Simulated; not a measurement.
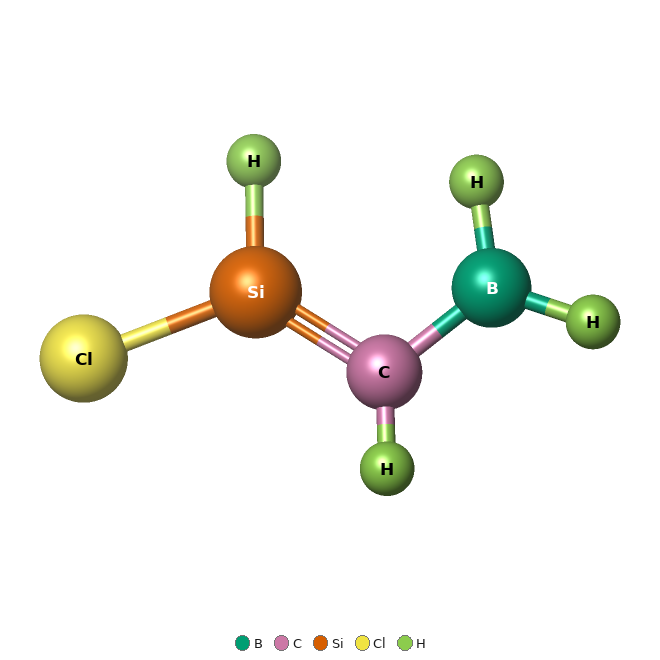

A ball-and-stick model of a molecule.

Give the formula.

Answer. CH4BClSi, 8 atoms: 1 carbon, 4 hydrogen, 1 boron, 1 chlorine and 1 silicon.

Does it have rings?

Answer. It has no ring.

Write the SMILES.

Answer. B/C=[SiH]/Cl

Give the symmetry (Schoenflies symbol).

Answer. Cs.

More results for the same structure follow; atom numbers are the same in all pictures, views and colours differ. Computed geometry: PBE0-D4/def2-TZVP optimisation. No frequency run is at hand to confirm it as a minimum.

### Shape

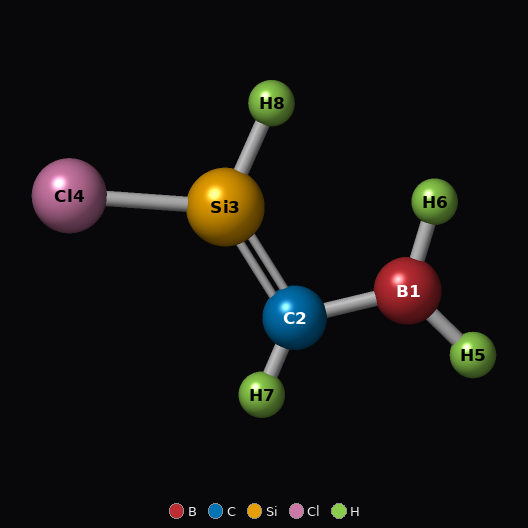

No frequency run is at hand to confirm it as a minimum.

Estimate the angles C2–B1–H5, C2–B1–H6, H5–B1–H6, B1–C2–Si3, B1–C2–H7, Si3–C2–H7, C2–Si3–Cl4, C2–Si3–H8, Cl4–Si3–H8.

| angle | degrees |
| --- | --- |
| C2–B1–H5 | 122.2 |
| C2–B1–H6 | 119.8 |
| H5–B1–H6 | 118.0 |
| B1–C2–Si3 | 109.0 |
| B1–C2–H7 | 126.1 |
| Si3–C2–H7 | 125.0 |
| C2–Si3–Cl4 | 126.6 |
| C2–Si3–H8 | 124.2 |
| Cl4–Si3–H8 | 109.2 |

### Dipole moment

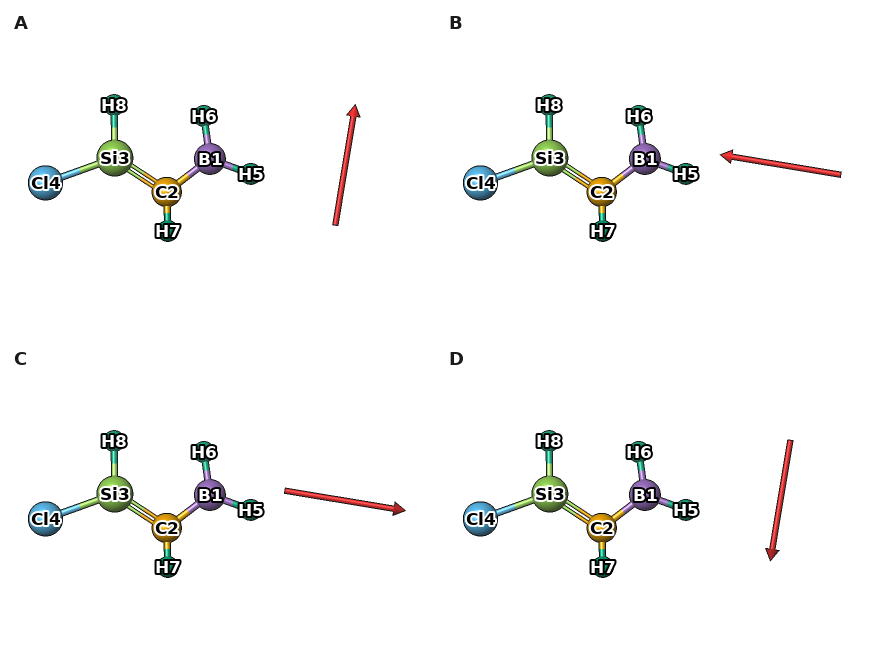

The same molecule four times, each with an arrow. No frequency run is at hand to confirm it as a minimum. Properties computed with RKS PBE0-D4/def2-TZVP.

Which arrow points along the dipole moment, from the negative to the positive end?

Answer. B. The dipole moment is 1.95 D; it points from the side of H5 to the side of Cl4 (the outermost atoms at the two ends).

### Electronic properties

No frequency run is at hand to confirm it as a minimum. Properties computed with RKS PBE-D4/def2-TZVPP.

What is the dispersion correction?

Answer. −18.0 kJ/mol.

### Charges

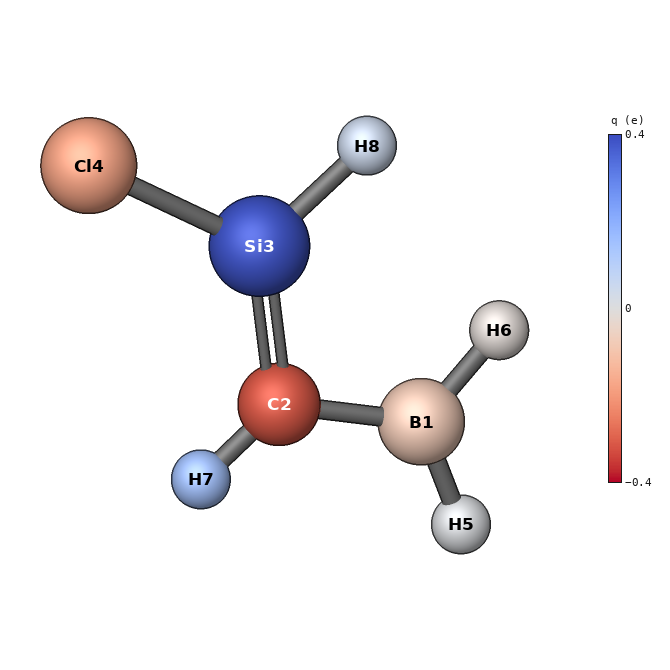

Atoms are coloured by their Mulliken charges. No frequency run is at hand to confirm it as a minimum. Level of theory: RKS PBE0-D4/def2-TZVP.

Give the Mulliken charges atom by atom.

```tsv
atom	value (e)
B1	−0.08
C2	−0.31
Si3	0.38
Cl4	−0.17
H5	0.01
H6	−0.02
H7	0.14
H8	0.04
```

Mulliken values depend strongly on the basis set and can even reverse the polarity of a bond.

Wall time of the runs with 8 atoms in the input: PBE-D4/def2-TZVPP, 3.5 s; PBE0-D4/def2-TZVP relaxation, 50 s. They ran on 2 threads of Arm Neoverse V1. Launch command: `dft run in.yaml --threads 2 --pin off --events-out ev --progress --plain --max-ram 4352MiB`. Each time covers all that its run computed. The hosts were shared, so the times are rough. The program was a development build.
